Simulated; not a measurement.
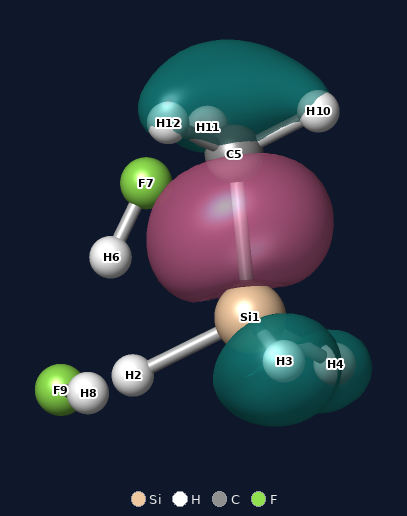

Figure. CH₆Si···HF···HF. The HOMO at ±0.15 Å⁻³ᐟ² (teal and pink are the two phases), seen at an oblique angle.

The reactant side of a reaction path; geometry: PBE0-D4/def2-TZVP.

Computed with RKS PBE0-D4/def2-TZVPP.

```xyz
12

Si   -0.4139   -1.0773   -0.5750
H     0.7330   -1.3675    0.3602
H    -0.4746   -2.2598   -1.4712
H    -1.6390   -1.0287    0.2617
C    -0.0999    0.5153   -1.4805
H     0.3183    1.4057    2.0549
F    -0.0212    2.1223    1.5628
H     0.8261   -0.6898    1.7614
F     0.8931   -0.1473    2.5249
H    -0.9120    0.7150   -2.1835
H    -0.0442    1.3448   -0.7723
H     0.8345    0.4673   -2.0434
```

What is the character of this orbital?

Its weight (Hirshfeld) is mainly on C5 (about 40 %), Si1 (about 30 %) and H3 (about 10 %). Its energy is −9.70 eV.

The PBE0-D4/def2-TZVPP run behind this (12 atoms in its input) needed 2.2 s of wall time on 4 threads of Arm Neoverse V1. The host was shared, so the time is rough. The program was a development build.
